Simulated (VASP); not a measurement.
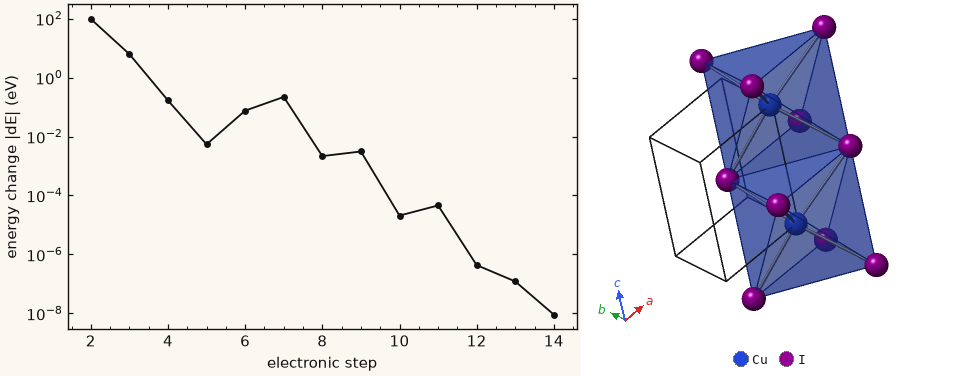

Beside the plot: the structure.

The plot shows the electronic steps of a calculation: energy change |dE|.

CuI (P1, 2 atoms in the cell); VASP, DFT, PBEsol, plane waves, PAW; cutoff 520 eV, 6×6×6 k-mesh, Fermi–Dirac smearing of 0.02 eV.

Did the calculation converge?

Answer. Converged, in 14 steps. The energy change falls unevenly and jumps up by a factor of two or more 3 times on the way down. The jump at step 6 comes where the charge density, held fixed for the first 5 steps, starts to be updated.
